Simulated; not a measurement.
# Band structures of ZnBr₂, CdBr₂ and HgBr₂

ZnBr₂, CdBr₂ and HgBr₂ in single layers of one structure, each calculated with the PBE functional. They differ in one element alone, Zn, Cd and Hg, which stand in one column of the periodic table. Each panel has its zero at its own valence-band top.

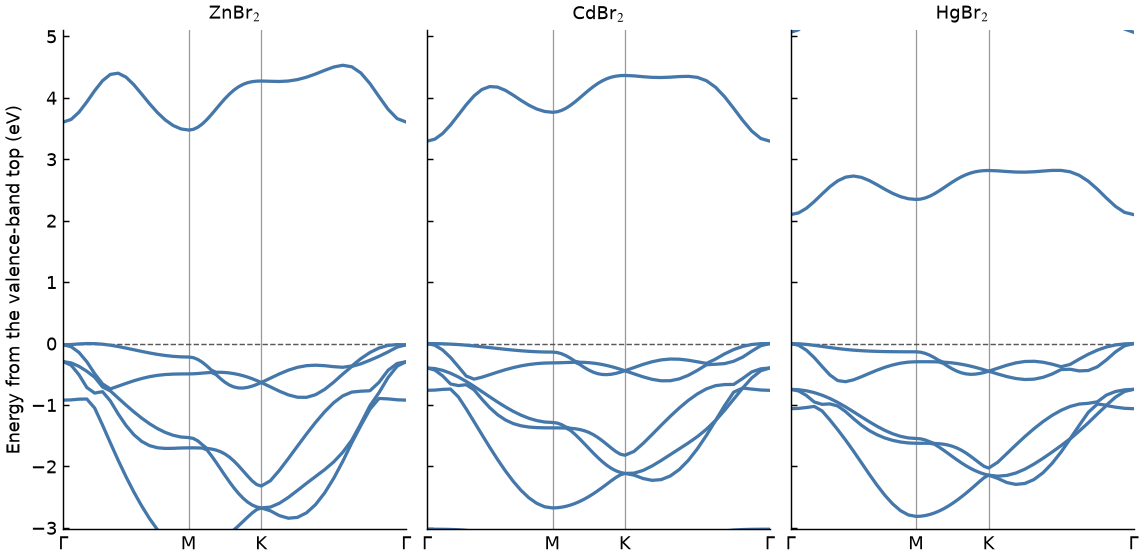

| compound | a (Å) | gap on the path (eV) | kind | valence top | conduction bottom |
| --- | --- | --- | --- | --- | --- |
| ZnBr₂ | 3.74 | 3.47 | indirect | between Γ and M (about 19 % of the way from Γ) | M |
| CdBr₂ | 4.00 | 3.29 | direct | Γ | Γ |
| HgBr₂ | 4.06 | 2.10 | direct | Γ | Γ |

From ZnBr₂ to HgBr₂ the gap falls at each step, from 3.47 to 2.10 eV. ZnBr₂ is indirect, CdBr₂ is direct and HgBr₂ is direct. Spin–orbit coupling is left out, which matters most for the heaviest of them.

Measured cost of the runs behind these results (SCF, bands and DOS, PBE-D3(BJ), 3 atoms, cutoff 420 eV), on shared hosts:

| formula | k-mesh | hardware | wall time |
| --- | --- | --- | --- |
| ZnBr2 | 18×18×1 | 2 threads of AMD EPYC 9R45 (Zen 5) | 5 s |
| CdBr2 | 12×12×1 | 2 threads of Arm Neoverse V1 | 12 s |
| HgBr2 | 18×18×1 | 2 threads of Arm Neoverse V1 | 19 s |
